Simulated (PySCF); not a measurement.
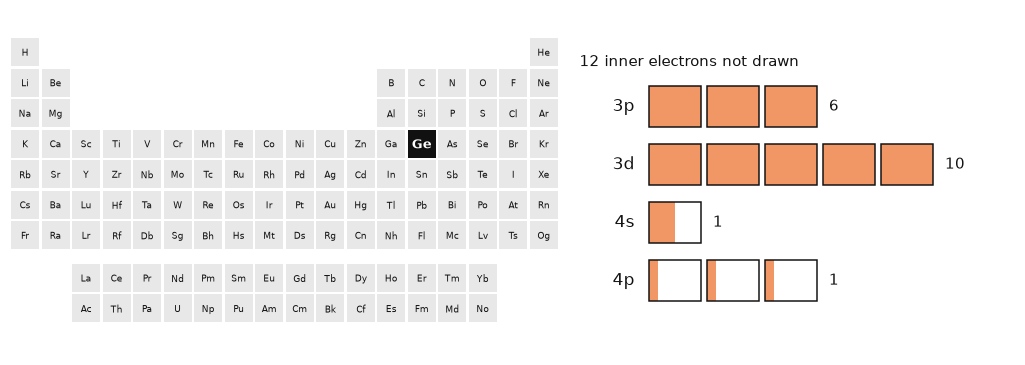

*Left, the place of germanium in the periodic table; right, the outer shells of the nominal configuration: a box for each of the 2l + 1 orbitals, shaded by the share of the shell that is filled, with the electron count at the right.*

## Ge²⁺: atomic calculation

Ge²⁺, configuration 1s2 2s2 2p6 3s2 3p6 3d10 4s1 4p1, multiplicity 3. Computed at this level: unrestricted BHandHLYP, aug-cc-pVDZ-PP with ECP10, scalar-relativistic core potential (PySCF).

### Input
```python
from pyscf import gto, scf, dft, mp, cc
mol = gto.M(atom="Ge 0 0 0", charge=2, spin=2, symmetry="D2h",
            basis="aug-cc-pVDZ-PP",
            ecp="aug-cc-pVDZ-PP")
mf = dft.UKS(mol, xc="BHANDHLYP")
mf.irrep_nelec = {'Ag': (4, 3), 'B1g': (1, 1), 'B2g': (1, 1), 'B3g': (1, 1), 'B1u': (1, 1), 'B2u': (2, 1), 'B3u': (1, 1)}
mf.kernel()
```

The script is an equivalent of what the driver set up; the driver started from orbitals of its own, so the log can be shorter than this script's would be, and it computed the properties (radii, ⟨L²⟩, response) afterwards. It held the occupations shell by shell, which the script's counts by irreducible representation don't always enforce.

### The program's output (extracts)
```
damping factor = 0
level_shift factor = 0
DIIS = <class 'pyscf.scf.diis.CDIIS'>
diis_start_cycle = 1
diis_space = 10
diis_damp = 0
SCF conv_tol = 1e-09
SCF conv_tol_grad = None
number electrons alpha = 11  beta = 9
XC functionals = BHANDHLYP
    A. D. Becke.,  J. Chem. Phys. 98, 1372 (1993)
    Defined through Gaussian implementation.
cycle= 1 E= -293.219757187194  delta_E= -0.00266  |g|= 0.016  |ddm|= 0.185
cycle= 2 E= -293.219864972416  delta_E= -0.000108  |g|= 0.00424  |ddm|= 0.0604
cycle= 3 E= -293.219871047904  delta_E= -6.08e-06  |g|= 0.00047  |ddm|= 0.00355
cycle= 4 E= -293.219871281101  delta_E= -2.33e-07  |g|= 3.63e-05  |ddm|= 0.00256
cycle= 5 E= -293.21987128237  delta_E= -1.27e-09  |g|= 1.29e-06  |ddm|= 0.000131
cycle= 6 E= -293.219871282372  delta_E= -1.25e-12  |g|= 7.46e-08  |ddm|= 2.99e-06
converged SCF energy = -293.219871282372  <S^2> = 2.0002161  2S+1 = 3.0001441
```

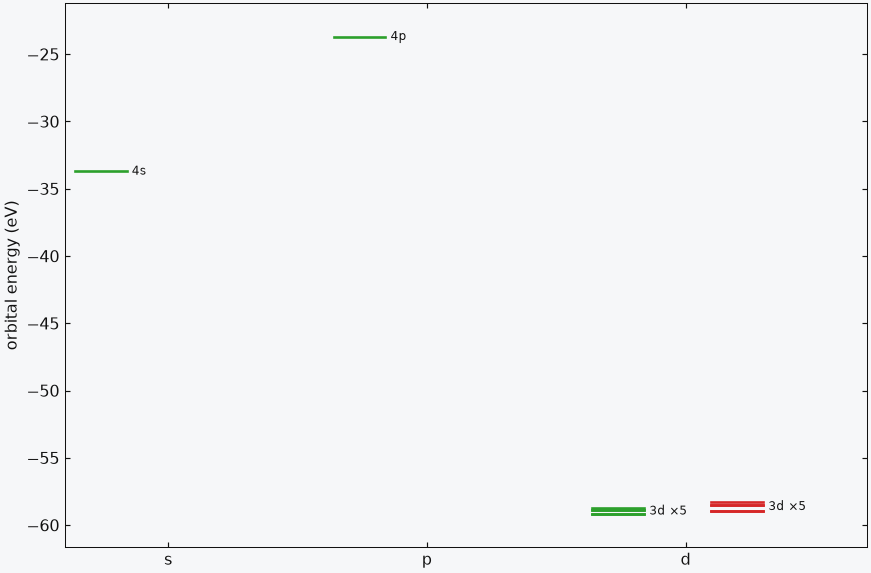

*Orbital energies of the mean field, from the top down to −59.2 eV, by angular momentum, α spin at the left of each column and β at the right; ×n counts the orbitals under one label. Empty levels that the record names by l alone aren't drawn.*

The highest filled orbital is 4p α at −23.7 eV, the lowest empty one s β at −26.1 eV.

### Results in brief

| quantity | value |
| --- | --- |
| outcome | converged |
| total energy (valence electrons, under a core potential) | −293.219871 hartree |
| ⟨S²⟩ | 2.000 |
| ⟨L²⟩ | 2.00 |
| SCF iterations | 6 |
| hardware | 1 CPU thread, shared host |

### Remarks

This is not the ground configuration of the species.
